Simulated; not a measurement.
# Si: geometry relaxation

Si (2 atoms in the cell), computed with DFT, PBEsol, PAW with the program's default frozen-core files, scalar-relativistic, no spin polarisation.

The structure was built on a prototype by a generator; it need not be a known phase. It belongs to a series of runs on one base structure; here: bulk cell relaxed. Figures and captions count atoms from 1; the log counts them from 0 in places.

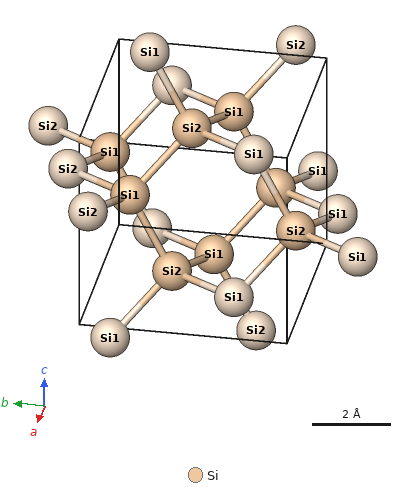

*The structure as given in the input (ball-and-stick view of the cell 4 times as large as that of the calculation, set on its symmetry axes, seen at an oblique angle; neighbours outside the cell are drawn fainter; atoms are numbered from 1 in the order of the input).*

Near neighbours in the crystal (not all of them lie inside the picture): Si has 4 Si at 2.35 Å.

Key numbers:

```tsv
quantity	value
outcome	converged
space group (tolerance 0.01 Å)	Fd-3m (227)
electrons treated	8
free energy	−1242.9848 eV
Fermi energy	6.403 eV
pressure	0.03 GPa
final volume	40.10 Å³
largest force (length of the vector) at the end	under 0.001 eV/Å
final cell	a = 3.842 Å, b = 3.842 Å, c = 3.842 Å, α = 60.00°, β = 60.00°, γ = 60.00°
hardware	2 threads of Intel Xeon (Granite Rapids), 64 GiB of memory available, shared host
wall time	1.1 s (CPU time 1.8 s)
peak memory	0.36 GiB
```

Input:
```yaml
crystal:
  lattice:
    - [0.0, 2.7157741474, 2.7157741474]
    - [2.7157741474, 0.0, 2.7157741474]
    - [2.7157741474, 2.7157741474, 0.0]
  atoms:
    - { symbol: Si, position: [-0.125, -0.125, -0.125] }
    - { symbol: Si, position: [0.125, 0.125, 0.125] }
kpoints:
  mp_grid: { grid: [11, 11, 11] }
scf:
  occupations: { method: fermi_dirac, width: 0.02 }
hamiltonian:
  xc: pbesol
  pseudopotentials: { kind: paw }
output:
  forces: true
  stress: true
relax:
  f_tol: 0.005
  max_steps: 40
  cell: {}
```

Launch command:
```bash
dft run input.yaml --threads 2 --pin off --max-ram 4096MiB --backend cpu --events-out ev --progress --plain --runs-dir out
```

Output:
```
Engine: dft, x86_64-unknown-linux-gnu
Pseudopotentials: kind: paw
Pseudopotential: Si, paw, valence charge 4, recommended cutoff 420 eV (normal), Si.paw
Functional definition: PBEsol
  exchange = pbesol_x
  correlation = pbesol_c
Crystal: 2 atoms, lattice volume = 40.060 Å³
Basis set: ecut = 420 eV, 749 PW (Γ), exchange–correlation on 54×54×54 points (8 copies of the dense FFT grid, shifted against one another)
Bands: 8, of which v1, the nominal top of the filled ones, is band 4 counted from 1 (3 counted from 0)
Symmetry: 48 space group operations
Space group: Fd-3m (ITA 227), of the structure as read, at distance tolerance 3.4e-5 Å
k-points: 56 of 1331
Non-local potential: Si, projectors of the file, l = 0: 2, l = 1: 2, l = 2: 2
PAW form: soft (Blöchl's): semilocal exchange-correlation on the pseudo side does not see the compensation charge
PAW frozen core: Si, regenerated for the run's functional, and the local potential with it (the file was generated under x = pbe(κ = 0.804, μ = 0.2195149727645171), c = pbe(β = 0.06672455060314922))
PAW one-centre angular grid: Si, 110 points (default); XC on 64 Gauss nodes
Initial density: superposition of atomic densities (neutral atoms: chi_scale 0, normalization atom), corrected by the library's trained network
Initial wavefunctions: pseudopotential atomic-orbital guess
Functional: x = pbesol(κ = 0.804, μ = 0.12345679012345678), c = pbesol(β = 0.046)
SCF iter   1: F=—  HF=-1242.985215 eV  |F-HF|=—  |Δ(HF+E_count)|=         —  Δρ=2.90e-3  dr2=3.77e-3  ethr=1.77e-3  ⟨swp⟩=6.2  Hψ=4094  notcnv=0
preconditioner: auto → none  [insulator: Δε(μ)=0.461 eV  Ē_g=9.418 eV  σ=0.020 eV  W_gap=1.00  n_scr=8 (ndim 8)  ℏωp=16.6 eV  f_vac=0.000  D(μ)=0.00/eV (n_scr^D=0)  ε∞_Penn≈4.1]
SCF iter   2: F=—  HF=-1242.984772 eV  |F-HF|=—  |Δ(HF+E_count)|=   4.43e-4  Δρ=1.10e-3  dr2=4.55e-4  ethr=4.72e-5  ⟨swp⟩=2.6  Hψ=1142  notcnv=0
SCF iter   3: F=—  HF=-1242.984751 eV  |F-HF|=—  |Δ(HF+E_count)|=   2.13e-5  Δρ=1.79e-4  dr2=7.78e-6  ethr=5.69e-6  ⟨swp⟩=2.0  Hψ=672  notcnv=0
SCF iter   4: F=—  HF=-1242.984752 eV  |F-HF|=—  |Δ(HF+E_count)|=   4.78e-7  Δρ=1.67e-5  dr2=8.30e-8  ethr=9.72e-8  ⟨swp⟩=2.0  Hψ=622  notcnv=0
iter 5 did not close the SCF: its close was put off for the readings that it lacked (scf_convergence_deferred on its scf_iter line)
SCF iter   5: F=-1242.984752 eV  HF=-1242.984752 eV  |F-HF|=5.68e-10  |Δ(HF+E_count)|=   1.27e-8  Δρ=4.61e-6  dr2=4.68e-9  ethr=1.04e-9  ⟨swp⟩=1.9  Hψ=613  notcnv=0
SCF iter   6: F=-1242.984752 eV  HF=-1242.984752 eV  |F-HF|=2.39e-11  |Δ(HF+E_count)|=  9.80e-10  Δρ=5.10e-7  dr2=7.00e-11  ethr=5.84e-11  ⟨swp⟩=1.6  Hψ=1380  notcnv=0
SCF 1 converged in 6 iterations: F = -1242.984752 eV  dr2 = 7.00e-11
  greatest PAW one-centre occupation: 0.637 electrons in one spin orbital (limit 2), on the Si atom at site 1 (counted from 0), in its partial waves of l = 0
relax step   1: F+E_penalty+E_count = -1242.98475161 eV  Δ(F+E_penalty+E_count) = +0.000e0 eV  max|allowed force component| = 1.850e-17 eV/Å  Δτ_max = 0.0000 Å  P = +0.110 GPa  Ω = 40.060 Å³  (6 SCF iters, dr2 threshold 1.00e-7 eV, accepted)
Crystal: 2 atoms, lattice volume = 40.096 Å³
Initial density: handed on by an earlier stage of this run
Initial wavefunctions: those handed on with the density
iter 1 solved again at ethr=1.90e-8 eV; its pass at ethr=3.10e-3 eV (dr2=1.52e-6 eV) is discarded
SCF iter   1: F=—  HF=-1242.984765 eV  |F-HF|=—  |Δ(HF+E_count)|=         —  Δρ=5.27e-5  dr2=1.57e-6  ethr=1.90e-8  ⟨swp⟩=2.2  Hψ=4099  notcnv=0
preconditioner: auto → none  [insulator: Δε(μ)=0.485 eV  Ē_g=9.420 eV  σ=0.020 eV  W_gap=1.00  n_scr=8 (ndim 8)  ℏωp=16.6 eV  f_vac=0.000  D(μ)=0.00/eV (n_scr^D=0)  ε∞_Penn≈4.1]
SCF iter   2: F=—  HF=-1242.984760 eV  |F-HF|=—  |Δ(HF+E_count)|=   4.97e-6  Δρ=1.98e-5  dr2=1.96e-7  ethr=1.90e-8  ⟨swp⟩=1.7  Hψ=573  notcnv=0
SCF iter   3: F=-1242.984760 eV  HF=-1242.984760 eV  |F-HF|=2.23e-10  |Δ(HF+E_count)|=   5.73e-8  Δρ=2.24e-6  dr2=1.43e-9  ethr=3.77e-10  ⟨swp⟩=4.7  Hψ=1402  notcnv=0
SCF 2 converged in 3 iterations: F = -1242.984760 eV  dr2 = 1.43e-9
relax step   2: F+E_penalty+E_count = -1242.98476029 eV  Δ(F+E_penalty+E_count) = -8.678e-6 eV  max|allowed force component| = 6.939e-17 eV/Å  Δτ_max = 0.0000 Å  P = +0.026 GPa  Ω = 40.096 Å³  energy of the carried Pulay correction = -6.390e-6 eV  (3 SCF iters, dr2 threshold 3.01e-8 eV, accepted)
Initial wavefunctions: pseudopotential atomic-orbital guess (no wavefunctions were taken with the density)
iter 1 solved again at ethr=9.25e-8 eV; its pass at ethr=3.10e-3 eV (dr2=7.40e-6 eV) is discarded
SCF iter   1: F=—  HF=-1242.984776 eV  |F-HF|=—  |Δ(HF+E_count)|=         —  Δρ=2.48e-6  dr2=1.52e-9  ethr=9.25e-8  ⟨swp⟩=3.0  Hψ=5453  notcnv=0
eigensolver tolerance schedule: the retry pair's looser diagonalisation over-reported the residual by 4871.28 of it (diagonalisation noise at 0.17 of the residual, at the tolerance the schedule requests for it); recorded, not acted on — ethr = c·dr2/N_el stays at c = 1.0e-1
preconditioner: auto → none  [insulator: Δε(μ)=0.486 eV  Ē_g=9.421 eV  σ=0.020 eV  W_gap=1.00  n_scr=8 (ndim 8)  ℏωp=16.6 eV  f_vac=0.000  D(μ)=0.00/eV (n_scr^D=0)  ε∞_Penn≈4.1]
SCF iter   2: F=—  HF=-1242.984770 eV  |F-HF|=—  |Δ(HF+E_count)|=   5.91e-6  Δρ=1.25e-6  dr2=3.67e-10  ethr=1.90e-11  ⟨swp⟩=2.1  Hψ=678  notcnv=0
SCF iter   3: F=-1242.984770 eV  HF=-1242.984770 eV  |F-HF|=2.27e-13  |Δ(HF+E_count)|=  2.80e-10  Δρ=8.35e-8  dr2=1.57e-12  ethr=1.00e-12  ⟨swp⟩=4.2  Hψ=2019  notcnv=0
SCF 3 converged in 3 iterations: F = -1242.984770 eV  dr2 = 1.57e-12
relax step   3: F+E_penalty+E_count = -1242.98477007 eV  Δ(F+E_penalty+E_count) = -9.779e-6 eV  max|allowed force component| = 7.691e-17 eV/Å  Δτ_max = 0.0000 Å  P = +0.026 GPa  Ω = 40.096 Å³  stress off target by 2.63e-2 GPa  SCF on the basis re-selected at this cell (its energy is not comparable with the rows above)  (3 SCF iters)
```

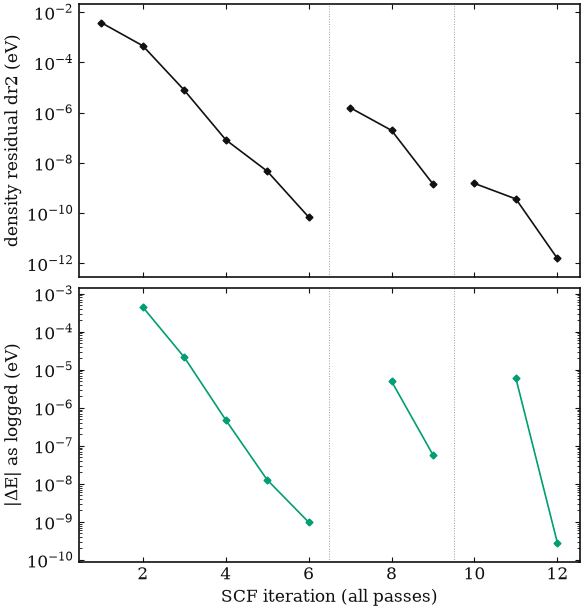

*Convergence of the self-consistent field: density residual dr2 and size of the energy change against the SCF iteration. The dotted lines part the SCF passes of the relaxation: geometry steps, rejected trials and re-solves on a re-selected basis.*

The passes take 6, 3 and 3 iterations.

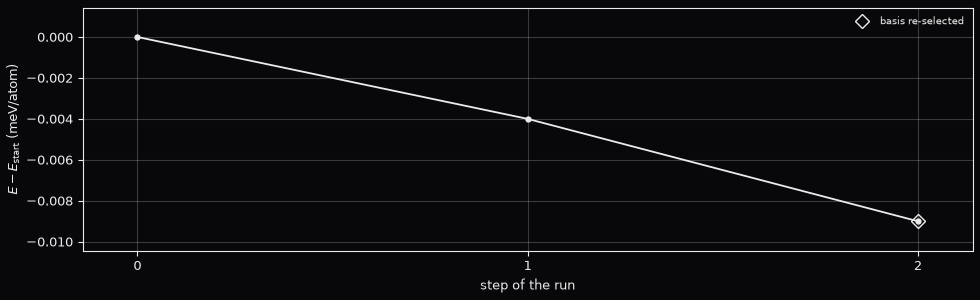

*Progress of the relaxation, step by step (the first geometry is step 0 here and step 1 in the log).*

The atoms keep their places relative to the cell (all moves are under 0.005 Å). Over 1 geometry step the energy falls by next to nothing (0.0 meV per atom). All forces vanish by symmetry, so only the cell relaxes. Pressure: 0.11 GPa at the start and 0.03 GPa at the end. A last SCF at the same geometry on a re-selected plane-wave basis shifts the energy by next to nothing (0.0 meV per atom).

```
basis re-selected at this cell: Δ(F+E_penalty+E_count) = -9.779e-6 eV, ΔP = +0.000 GPa vs the last step (what re-selecting the basis moved, of the pressure what is left beyond the Pulay correction that the steps carried, after the strain that the cell walked since its last selection, with what the two solves' SCF thresholds leave and, on support functions, any second-order correction that the steps lacked; it is no measure of the basis error at this ecutwfc). This SCF's stress stands 2.63e-2 GPa from its target on what of the cell is left free (relax.cell.stress_tol is 5.00e-2 GPa) and its largest allowed force component is 7.69e-17 eV/Å (relax.f_tol is 5.00e-3 eV/Å): within both
SCF converged after 3 iterations
Free energy (F): -1242.984770 eV
Harris-Foulkes:  -1242.984770 eV  (|F-HF|=2.27e-13)
Internal energy: -1242.984770 eV  (E = F + TS)
E sigma→0 (E₀):  -1242.984770 eV
Entropy (-TS):   -0.000000 eV (-0.000 meV/atom)
Fermi energy:    6.402562 eV
--- Per-component energies (eV) ---
  E_band       = 8.687937
  E_kinetic    = 80.531777
  E_local      = -54.685789  (includes V_loc(G=0)·N_el)
  E_nonlocal   = 52.110890
  E_hartree    = 14.646679
  E_xc         = -109.332376
  E_vxc        = -93.627375  (∫ρ·V_xc dr)
  E_paw        = -997.890573  (= ΣΔE_a)
  E_vpaw       = -4.934932  (= ΣTr[D̂ρ^β])
  E_aug_tail   = 0.000012  (compensation charges beyond the density's cutoff)
  E_ewald      = -228.428511
  E_core_change = 0.063121  (= ΣΔE_core)
  E_smearing   = -0.000000  (= −TS)
  E_closure    = -0.000000  (closes the sum)
  Σ components = -1242.984770   (vs F -1242.984770, Δ=0.00e0)
--- Forces (eV/Å), atoms counted from 1 ---
  atom   1  Si    -0.00000000    -0.00000000    -0.00000000
  atom   2  Si     0.00000000     0.00000000     0.00000000
  max |Σ_I F_I| component: 2.54e-17 eV/Å
--- Stress (GPa, compression-positive) ---
        0.026285      -0.000000       0.000000
        0.000000       0.026285      -0.000000
        0.000000      -0.000000       0.026285
  P = ⅓ Tr σ = 0.0263 GPa (0.263 kbar)
--- Relaxed structure (2 steps of the walk, 2 accepted, 1 SCFs on fresh bases) ---
  F+E_penalty+E_count = -1242.98477007 eV   max|allowed force component| = 7.691e-17 eV/Å   (the final SCF, on the basis selected at the relaxed cell)
  cell:  # Å, volume = 40.0956 Å³
    - [5.43560256292414e-35, 2.716577956885701, 2.716577956885701]
    - [2.716577956885701, 6.07252406703609e-35, 2.716577956885701]
    - [2.716577956885701, 2.716577956885701, 7.006136545231436e-35]
  atoms:
    - { symbol: Si, position: [-0.125, -0.125, -0.125] }
    - { symbol: Si, position: [0.125, 0.125, 0.125] }
```

Trajectory as extended XYZ (Å, eV, eV/Å), 3 frames, from step=1 to step=3:
```
2
Lattice="0.0000 2.7158 2.7158 2.7158 0.0000 2.7158 2.7158 2.7158 0.0000" Properties=species:S:1:pos:R:3:forces:R:3 step=1 energy=-1242.98475 pressure_GPa=0.11
Si   -0.6789   -0.6789   -0.6789    0.0000   0.0000   0.0000
Si    0.6789    0.6789    0.6789    0.0000   0.0000   0.0000
2
Lattice="0.0000 2.7166 2.7166 2.7166 0.0000 2.7166 2.7166 2.7166 0.0000" Properties=species:S:1:pos:R:3:forces:R:3 step=2 energy=-1242.98476 pressure_GPa=0.03
Si   -0.6791   -0.6791   -0.6791    0.0000   0.0000   0.0000
Si    0.6791    0.6791    0.6791    0.0000   0.0000   0.0000
2
Lattice="0.0000 2.7166 2.7166 2.7166 0.0000 2.7166 2.7166 2.7166 0.0000" Properties=species:S:1:pos:R:3:forces:R:3 step=3 energy=-1242.98477 pressure_GPa=0.03
Si   -0.6791   -0.6791   -0.6791    0.0000   0.0000   0.0000
Si    0.6791    0.6791    0.6791    0.0000   0.0000   0.0000
```
